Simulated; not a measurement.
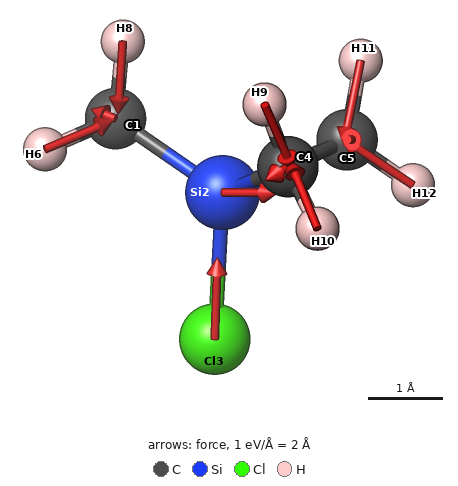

Starting geometry of C3H7ClSi with the computed forces as red arrows. Style: ball-and-stick. Shown at a tilt.

The start comes from PBE-D4/def2-SVP.

Method: RKS PBE0-D4/def2-TZVP. Settings: force threshold 0.005 eV/Å; at most 150 steps.

What follows when this structure is relaxed?

It isn't relaxed: the largest force vector, on H atoms, is 0.61 eV/Å. The final displacements follow the starting forces only in part (cosine between the two patterns 0.74). Over 4 geometry steps the energy falls by 6.40 kJ/mol. Largest force component: 0.54 eV/Å at the start, 0.0034 eV/Å at the end. The largest move after the best rigid fit is that of the Cl atom, 0.043 Å. Largest moves by element: Cl 0.043 Å, H 0.036 Å, C 0.023 Å, Si 0.012 Å. Among the contacts that change: Cl–Si 2.085 → 2.052 Å, C–Si 1.856 → 1.827 Å, C–Si 1.870 → 1.851 Å, C–H 1.105 → 1.086 Å.

Cost: the PBE0-D4/def2-TZVP relaxation behind this (12 atoms in its input) took 18 s on 4 threads of Arm Neoverse V2. Command: `dft run in.yaml --threads 4 --pin off --events-out ev --progress --plain --max-ram 10444MiB`. The host was shared with other jobs. The program was a development build.
